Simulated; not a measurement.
BrH₆NSi₂

Input

```
crystal:
  periodic: [false, false, false]
  atoms:
    - symbol: Br
      position_ang: [-2.541158, 2.166484, -0.645828]
    - symbol: N
      position_ang: [0.654445, 1.150316, -0.999878]
    - symbol: Si
      position_ang: [-0.684581, 1.087597, 0.077131]
    - symbol: Si
      position_ang: [-1.355572, -1.134841, 0.351174]
    - symbol: H
      position_ang: [1.167545, 2.019052, -1.112139]
    - symbol: H
      position_ang: [0.613426, 0.642018, -1.877120]
    - symbol: H
      position_ang: [-0.285254, 1.789891, 1.327960]
    - symbol: H
      position_ang: [-2.585546, -1.196070, 1.195148]
    - symbol: H
      position_ang: [-0.274884, -1.950639, 0.986258]
    - symbol: H
      position_ang: [-1.656465, -1.699989, -1.000925]
basis:
  gaussian: {orbitals: def2-TZVPD}
total_charge: 0
hamiltonian: {xc: pbe0}
output: {forces: true, orbitals: {seedname: orbitals}}
```

Launched as:

```sh
dft run input.yaml --threads 2 --pin off --max-ram 4350MiB --events-out events.jsonl --progress --plain --runs-dir runs
```

Geometry: PBE0-D3(BJ)/def2-SVP.

Method: isolated molecule in a Gaussian basis; Kohn-Sham density functional theory, functional PBE0.

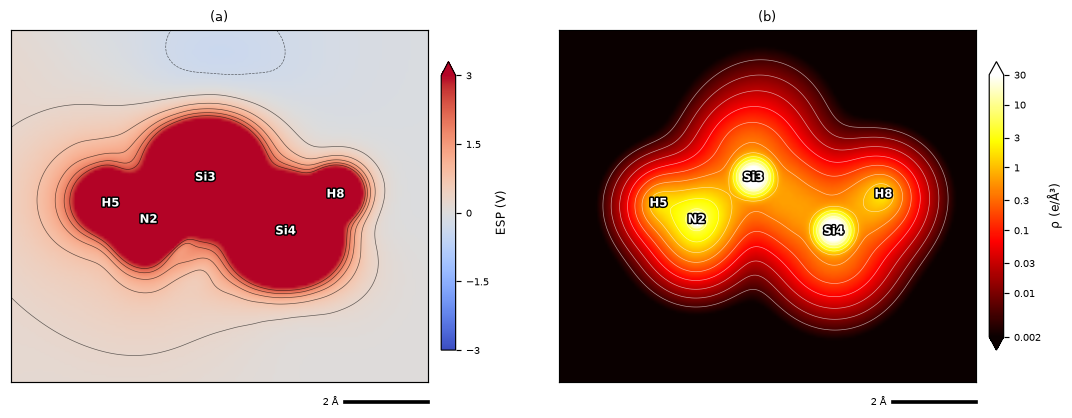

Figure 1. (a) molecular electrostatic potential; (b) total electron density on the plane of atoms N2, Si3 and Si4.

Q: What do the fields say about this system?

A: The plane passes through N, Si and H nuclei. Si–N (1.72 Å): ρ at the midpoint is about 1.1 e/Å³. Si–Si (2.34 Å): ρ at the midpoint is about 0.66 e/Å³. N–H (1.02 Å): ρ at the midpoint is about 2.8 e/Å³. Si–H (1.49 Å): the density is about 0.8 e/Å³ at the midpoint. In this plane, outside the dense part of the molecule, the potential is most negative (−0.4 V) near Br1, which lies off the plane.

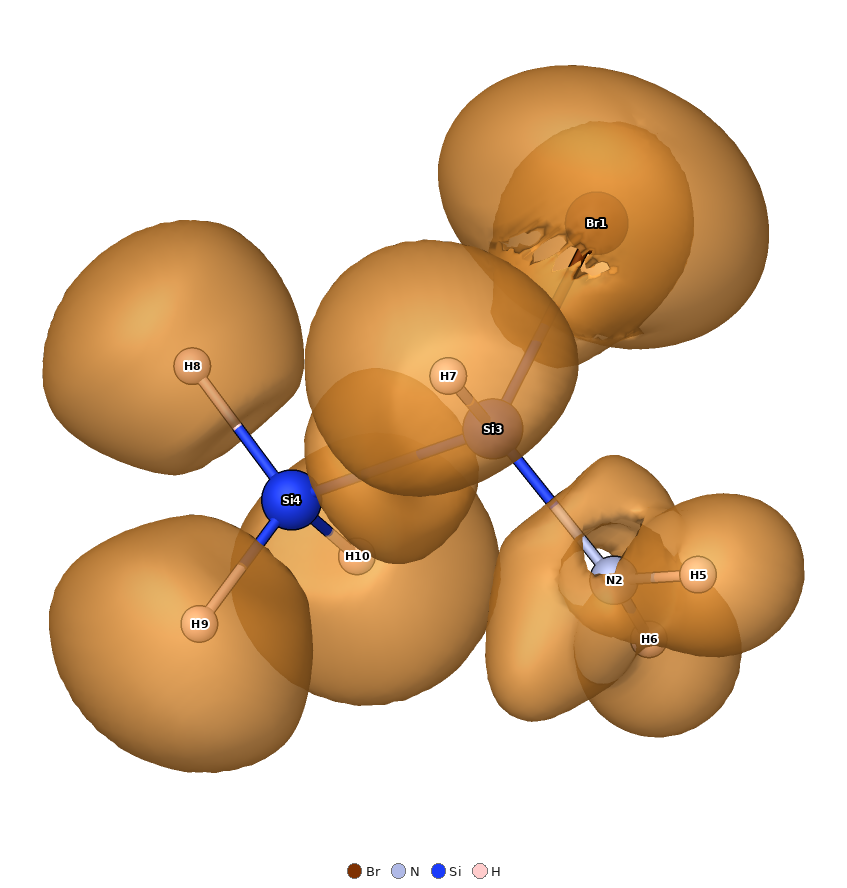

Figure 2. Isosurface of the electron localisation function at 0.75 (orange), seen at a tilt. Core shells and regions of very low density are left out.

Q: Identify the bonds, lone pairs and shells in this picture.

A: The surface consists of one region between bonded Si–Si atoms (shared pairs), four regions around hydrogen nuclei, one region on Br in which the atom's valence shell and bonds are merged and one joined region spread over several atoms (H, N), in which their bonds and any lone pairs are merged.


Si–N (1.72 Å): the ELF peaks at about 0.90 between the atoms: a polar covalent bond. Si–Br (2.27 Å): the ELF peaks at about 0.85 between the atoms, as expected for a shared but strongly polarised pair.

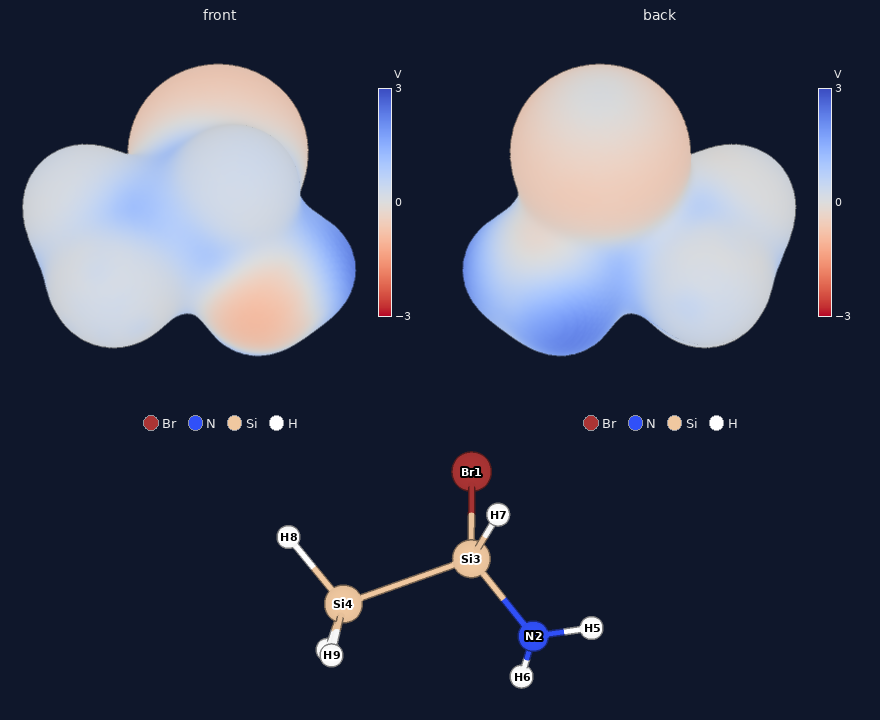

Figure 3. The electrostatic potential painted on the density surface at 0.002 e/bohr³, seen from the front and from behind; red is negative and blue positive. The bare structure is drawn below in the same view.

Q: Where is the surface potential most negative and most positive?

A: The most negative region (about −0.8 V) lies over N2, the most positive (about +2.1 V) over H5 and H6.

Q: How polar is the molecule by this calculation?

A: Its dipole moment is 1.98 D.

The run behind this (10 atoms in its input) took 12 s of wall time on 2 threads of Arm Neoverse V1. The host was shared with other jobs. The program was a development build.
